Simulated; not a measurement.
# Run report: PtS, phonon calculation

The run: phonon calculation of PtS (P4₂/mmc, 4 atoms in the cell). Method and program: DFT PBE, scalar-relativistic, plane waves, PAW.

The structure was made by a generator, so it may or may not be a known phase. The run did not end well. Figures and captions count atoms from 1; the log counts them from 0 in places.

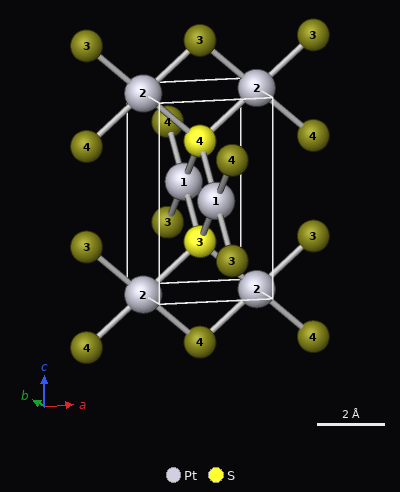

The structure as given in the input (ball-and-stick view of the cell of the calculation, seen slightly off an axis; neighbours outside the cell are drawn fainter; atoms are numbered from 1 in the order of the input). An atom can appear more than once, as a periodic image.

### What the run reported

| quantity | value |
| --- | --- |
| outcome | stopped at the time limit |
| space group (tolerance 0.01 Å) | P4₂/mmc (131) |
| hardware | 1 thread of Intel Xeon (Sapphire Rapids), 128 GiB of memory available, shared host |
| wall time | 8.4 min |
| peak memory | 2.2 GiB |

The run was cut off by its time limit, so the output is incomplete. The program warns: the k-point mesh is coarse for the field response; near-symmetries of the structure were not used.

### The input
```yaml
crystal:
  lattice:
    - [2.497189838, -2.4971326816, 0.0]
    - [2.497189838, 2.4971326816, 0.0]
    - [0.0, 0.0, 6.1120232756]
  atoms:
    - { symbol: Pt, position: [0.5, 0.0, 0.5] }
    - { symbol: Pt, position: [0.0, 0.5, 0.0] }
    - { symbol: S, position: [0.5, 0.5, 0.25] }
    - { symbol: S, position: [0.5, 0.5, 0.75] }
basis:
  ecutwfc: 420
kpoints:
  mp_grid: { grid: [10, 10, 6] }
hamiltonian:
  xc: pbe
scf:
  occupations: { method: fixed }
output:
  eigenvalues: true
phonons:
  method: dfpt
  dielectric: true
  rigid_motions: translations
  eigenvectors: true
```

Launched with:
```bash
dft run input.yaml --threads 1 --pin off --max-ram 2560MiB --backend cpu --events-out ev --progress --plain --runs-dir out
```

### Log
```
Warning: 8 symmetry operations that the atoms keep within the bar at which the run's group was sought (crystal.symmetry.tolerance 1.0e-5, or twice it) were not taken beside the 8 unitary ones that the detection took (of a slab, those that keep its plane). If the more symmetric cell is meant, write the vectors of crystal.lattice to more decimals, or, with the positions in fractional coordinates, give it by lengths and angles (which lays the cell in the standard orientation, to which the deck's other Cartesian keys then refer), with the lengths that are meant to be equal typed equal, the angles likewise, and each angle that the symmetry fixes typed at its exact value (of a frozen-density pass: in the run whose state it reads). The detection then takes those 8 too, where the atoms keep them as a group. The lattice (crystal.lattice as typed, or as saved on a frozen-density pass laid at its state's geometry) misses each of them by more than the tolerance, the farthest off changing a squared length by the fraction 4.6e-5. The run does not impose them: its cell is that one, or, where this deck is also told that its lattice was moved onto its group, that cell laid onto the operations that were taken. If the cell is strained on purpose, what lies past the tolerance is rightly left out.
Engine: dft, x86_64-unknown-linux-gnu
Pseudopotentials: kind: paw
Pseudopotential: Pt, paw, valence charge 18, recommended cutoff 420 eV (normal), Pt.paw
Pseudopotential: S, paw, valence charge 6, recommended cutoff 420 eV (normal), S.paw
Functional definition: PBE
  parameter kappa = 0.804
  parameter beta = 0.06672455060314922
  exchange = pbe_x(kappa = kappa, mu = beta*pi^2/3)
  correlation = pbe_c(beta = beta)
Crystal: 4 atoms, lattice volume = 76.227 Å³
Basis set: ecut = 420 eV, 1497 PW (Γ), exchange–correlation on 48×48×96 points (8 copies of the dense FFT grid, shifted against one another)
Bands: 29, of which v1, the nominal top of the filled ones, is band 24 counted from 1 (23 counted from 0)
Symmetry: 8 space group operations
k-points: 304 of 600 (irreducible under 1 space group operation, time reversal used)
Non-local potential: Pt, projectors of the file, l = 0: 3, l = 1: 2, l = 2: 2, l = 3: 1
Non-local potential: S, projectors of the file, l = 0: 2, l = 1: 2, l = 2: 2
PAW form: soft (Blöchl's): semilocal exchange-correlation on the pseudo side does not see the compensation charge
PAW one-centre angular grid: Pt, 590 points (default); XC on 64 Gauss nodes
PAW one-centre angular grid: S, 110 points (default); XC on 64 Gauss nodes
Initial density: superposition of atomic densities (neutral atoms: chi_scale 0, normalization atom), corrected by the library's trained network
Initial wavefunctions: pseudopotential atomic-orbital guess
Functional: x = pbe(κ = 0.804, μ = 0.2195149727645171), c = pbe(β = 0.06672455060314922)
SCF iter   1: F=—  HF=-26851.898682 eV  |F-HF|=—  |Δ(HF+E_count)|=         —  Δρ=3.34e-3  dr2=7.21e-3  ethr=1.77e-3  ⟨swp⟩=4.9  Hψ=33060  notcnv=0  defer=896
preconditioner: auto → Resta (q_TF=auto, 2.526 Å⁻¹)  ε∞=8.7  [insulator: Δε(μ)=0.442 eV  Ē_g=8.680 eV  n_scr=20 (ndim 8)  ℏωp=24.1 eV  f_vac=0.019  ε∞_Penn≈8.7]
SCF iter   2: F=—  HF=-26851.899226 eV  |F-HF|=—  |Δ(HF+E_count)|=   5.44e-4  Δρ=1.67e-3  dr2=1.71e-3  ethr=1.50e-5  ⟨swp⟩=2.0  Hψ=16729  notcnv=0  defer=912
SCF iter   3: F=—  HF=-26851.899715 eV  |F-HF|=—  |Δ(HF+E_count)|=   4.89e-4  Δρ=6.13e-4  dr2=3.45e-4  ethr=3.56e-6  ⟨swp⟩=2.1  Hψ=12783  notcnv=0  defer=912
SCF iter   4: F=—  HF=-26851.899824 eV  |F-HF|=—  |Δ(HF+E_count)|=   1.09e-4  Δρ=1.73e-4  dr2=2.62e-5  ethr=7.18e-7  ⟨swp⟩=2.0  Hψ=12452  notcnv=0  defer=801
SCF iter   5: F=—  HF=-26851.899841 eV  |F-HF|=—  |Δ(HF+E_count)|=   1.72e-5  Δρ=3.32e-5  dr2=7.82e-7  ethr=5.45e-8  ⟨swp⟩=2.0  Hψ=12290  notcnv=0  defer=304
SCF iter   6: F=—  HF=-26851.899841 eV  |F-HF|=—  |Δ(HF+E_count)|=   5.06e-7  Δρ=8.10e-6  dr2=5.84e-8  ethr=1.63e-9  ⟨swp⟩=2.0  Hψ=12994  notcnv=0  defer=304
SCF iter   7: F=—  HF=-26851.899841 eV  |F-HF|=—  |Δ(HF+E_count)|=   4.36e-8  Δρ=1.98e-6  dr2=4.04e-9  ethr=1.22e-10  ⟨swp⟩=2.0  Hψ=13054  notcnv=0  defer=304
SCF iter   8: F=—  HF=-26851.899841 eV  |F-HF|=—  |Δ(HF+E_count)|=   3.79e-9  Δρ=5.19e-7  dr2=2.49e-10  ethr=8.41e-12  ⟨swp⟩=2.0  Hψ=13044  notcnv=0  defer=304
SCF iter   9: F=-26851.899841 eV  HF=-26851.899841 eV  |F-HF|=0.00e0  |Δ(HF+E_count)|=  1.86e-10  Δρ=1.35e-7  dr2=1.69e-11  ethr=1.00e-12  ⟨swp⟩=11.0  Hψ=49292  notcnv=0
SCF 1 converged in 9 iterations: F = -26851.899841 eV  dr2 = 1.69e-11
  greatest PAW one-centre occupation: 1.000 electrons in one spin orbital (limit 2), on the Pt atom at site 1 (counted from 0), in its partial waves of l = 0
```

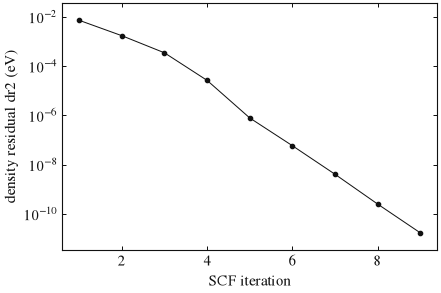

Convergence of the self-consistent field: density residual dr2 against the SCF iteration. The run ended after 9 iterations.

```
DFPT response loops at Γ: preconditioner auto → Resta (q_TF=auto, 2.526 Å⁻¹)  ε∞=12.0 (no band partly filled); β = 1.00, the filter's whole step (`scf.mixing.beta` (0.50) is not read by the response loops at its default; to damp them type it under 1.00, their step now; it binds the ground state too); Broyden in place of MSR1
the run's response loops start from zero, take more passes and end by a threshold: the memory limit or budget leaves too little room for the subspace of the ground state's own states beside the solves, or none could be made (phonons.method)
WARN: field response: the 10×10×6 k-mesh looks too coarse for the field response at k = (0.0000, 0.2000, -0.5000), direct gap 1.204 eV: take ε∞, Z* and everything formed from them as unconverged in the mesh. The response there varies over an interband length of 3.39 Å as this mesh's differences read it, which a coarse mesh reads short; the mesh's real-space period, 36.7 Å, is under 14 times that, 47.4 Å: for the points inside a basis there was no room: the run's memory limit does not hold the making of the basis; else type a denser kpoints.mp_grid, and compare
```
